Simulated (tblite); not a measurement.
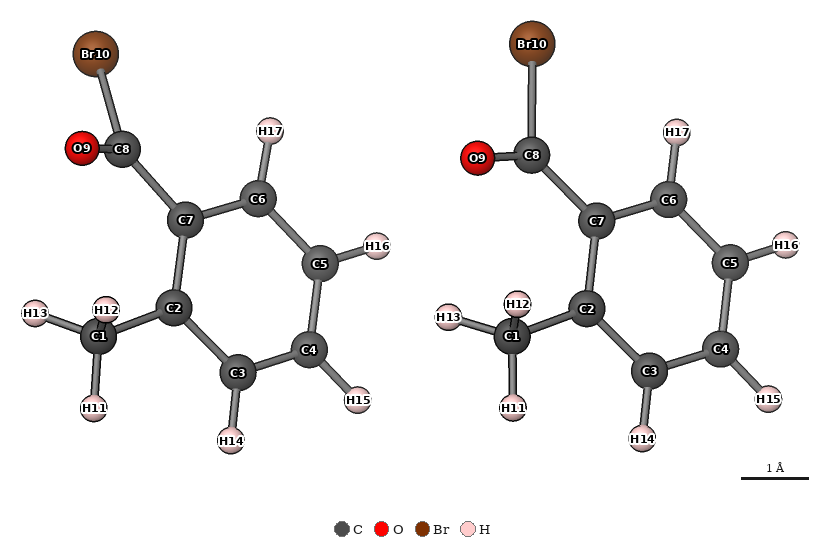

Two geometries of C₈H₇BrO, drawn at one scale. One is the start of a relaxation, the other its converged end. The picture is a ball-and-stick view, seen at a tilt.

The calculation used GFN2-xTB geometry optimisation, gas phase (tblite). 

### Which geometry has the lower energy?

The right one is the relaxed one. The atom that moves furthest after the best rigid fit is Br10 (0.42 Å). By element the largest moves are Br 0.42 Å, O 0.35 Å, H 0.14 Å, C 0.10 Å. Near-neighbour distances that change, for instance: C8–Br10 1.911 → 1.999 Å, C8–O9 1.222 → 1.185 Å, C2–C3 1.424 → 1.389 Å, C7–C8 1.483 → 1.455 Å. Bond angles that change, for instance: C7–C8–O9 123.7° → 129.8°, C7–C8–Br10 120.8° → 114.7°, C6–C7–C8 119.3° → 122.0°. Over 76 geometry steps the energy falls by 0.211 eV. The run took 0.59 s on 1 thread of Arm Neoverse V2, on a shared host.
